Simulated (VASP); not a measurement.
# Density of states by layer: Nb(111)

A slab of 11 layers with Nb(111) faces, not relaxed. A PBE calculation by VASP (a plane-wave cutoff of 350 eV and 6 × 6 × 1 k-points). The curves give the density of states an atom of a layer. Energies come in steps of 0.2 eV.

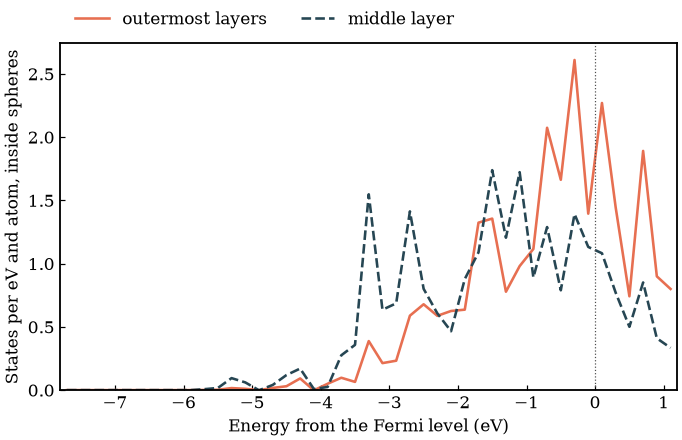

On average between 0 and 1 eV the outermost layers have 1.4 states per eV and atom, the middle layer 0.72. Between −4 and −2 eV the outermost layers have 0.35 states per eV and atom on average, the middle layer 0.68.

The run (VASP, SCF, PBE, Nb, 11 atoms, k-mesh 6×6×1, cutoff 350 eV) took 58 s on 4 MPI ranks of Intel Xeon 6975P-C (Granite Rapids), shared host.
